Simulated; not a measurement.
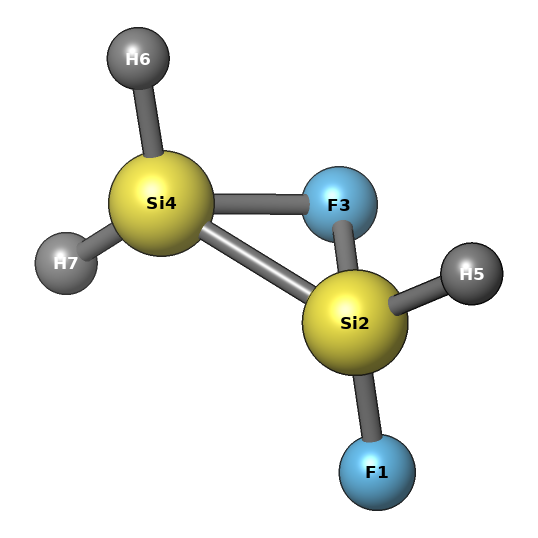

Charge +1, singlet. The geometry was computed by an optimisation with PBE0-D4/def2-TZVP. No frequency run is at hand to confirm it as a minimum.

Which atoms are bonded, and how long are the bonds?

```json
{"bond": "F1–Si2", "length (Å)": "1.555"}
{"bond": "Si2–F3", "length (Å)": "1.784"}
{"bond": "Si2–Si4", "length (Å)": "2.245"}
{"bond": "Si2–H5", "length (Å)": "1.467"}
{"bond": "F3–Si4", "length (Å)": "1.859"}
{"bond": "Si4–H6", "length (Å)": "1.472"}
{"bond": "Si4–H7", "length (Å)": "1.471"}
```

Cost: the PBE0-D4/def2-TZVP run behind this (7 atoms in its input) took 21 s on 2 threads of Arm Neoverse V1. The host was shared, so the time is rough. The program was a development build.
